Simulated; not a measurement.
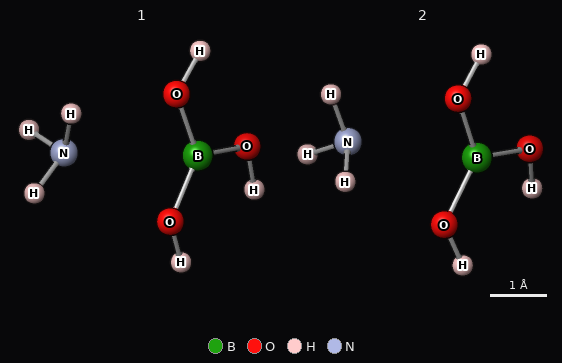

Two geometries of BNH6O3, drawn at one scale. One is the start of a relaxation, the other its converged end. Style: ball-and-stick. Shown at a tilt.

The calculation used an electronic-structure code, RKS r2SCAN-D4/def2-SVP. Set-up: no spin polarisation; force threshold 0.03 eV/Å; at most 50 steps.

> Which geometry has the lower energy?

Structure 1 is the relaxed one. The run was meant to prepare an end point of a later path (reaction) calculation, from a guessed geometry; whether the relaxed structure still is that end point isn't judged here. An H atom moves most after the best rigid fit: 0.64 Å. Largest moves by element: H 0.64 Å, N 0.21 Å, O 0.18 Å, B 0.05 Å. Near-neighbour distances that change, for instance: B–O 1.393 → 1.370 Å, H–N 1.039 → 1.021 Å, B–O 1.364 → 1.371 Å. After 13 accepted moves (16 points after the start) the energy has fallen by 0.90 kcal/mol. Largest force component: 0.55 eV/Å at the start, 0.0072 eV/Å at the end. The line search rejected the trial steps at points 4, 7, 10 of the run, counted from 0.

Limits of the set-up: the start holds two separate molecules, 2.2 Å apart at their closest, whose relative position is a soft coordinate.

The r2SCAN-D4/def2-SVP relaxation behind this (11 atoms in its input) took 28 s of wall time on 4 threads of Arm Neoverse V1, with a peak memory of 0.16 GiB. Command: `dft run input.yaml --threads 4 --pin off --max-ram 5120MiB --backend cpu --events-out ev --progress --plain --runs-dir out`. The host was shared, and the program was a development build.
